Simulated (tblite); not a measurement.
# C5H20F2O3Si5: the cost of one run

Programs: PySCF 2.14.0 with density-fitted response routines of our own, and tblite 0.8.0. All values are computed, except where a source is named. Atoms count from 0 throughout.

### 1 The starting structure

35 atoms, charge 0, multiplicity 1; geometry from: MMFF94s geometry.

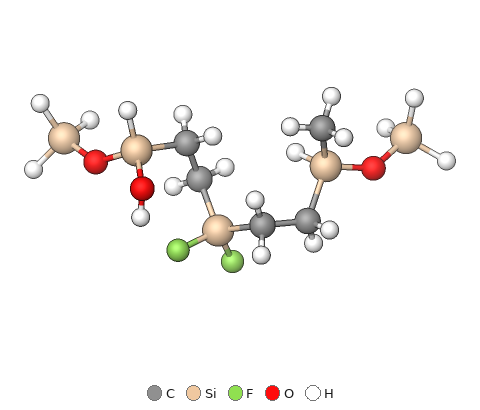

The starting geometry (carbon grey, silicon light orange, fluorine green, oxygen red, hydrogen white).

### 2 GFN2-xTB relaxation, conformer 1

What the job is given:

```
{"job": {"xc": "GFN2-xTB", "basis": "xTB", "kind": "relax"}, "charge": 0, "multiplicity": 1}
C     -2.374200    -0.083900    -1.971100
Si    -2.724500     0.154100    -0.166500
C     -2.314500    -1.445000     0.791100
C     -0.882400    -1.961300     0.723200
Si     0.396300    -1.192400     1.863400
F     -0.249700    -0.976400     3.304800
F      1.631400    -2.214200     1.968500
C      1.112300     0.442300     1.264900
C      1.709000     0.487800    -0.154800
Si     3.321200    -0.442400    -0.445700
O      3.084300    -2.081000    -0.342300
O      4.487900    -0.013700     0.638800
Si     5.486200     1.271500     0.959400
O     -4.268600     0.648600     0.140800
Si    -5.244900     1.979300    -0.092300
H     -1.343900    -0.365100    -2.132700
H     -2.571900     0.846300    -2.521200
H     -3.022900    -0.869100    -2.390500
H     -1.806000     1.201800     0.353700
H     -2.975300    -2.210200     0.370100
H     -2.641100    -1.302300     1.834500
H     -0.509500    -1.955800    -0.297700
H     -0.912800    -3.018800     1.036300
H      1.855700     0.752600     1.986700
H      0.307800     1.189100     1.320700
H      1.892000     1.541300    -0.392200
H      0.972100     0.141700    -0.889200
H      3.795300    -0.135000    -1.813700
H      3.006800    -2.427800     0.564200
H      6.286000     0.996600     2.179100
H      6.405900     1.494200    -0.201100
H      4.662100     2.485900     1.164900
H     -6.605500     1.682800     0.412100
H     -4.671700     3.135100     0.633000
H     -5.304300     2.275800    -1.548700
```

The run is started by

```
$ OMP_NUM_THREADS=1 python ens_run.py task.json out
```

The driver reads the study from task.json and runs its stages one after another.

Q: Estimate the wall time of this first job on 1 thread of Arm Neoverse V1, shared host.

About 11 s.
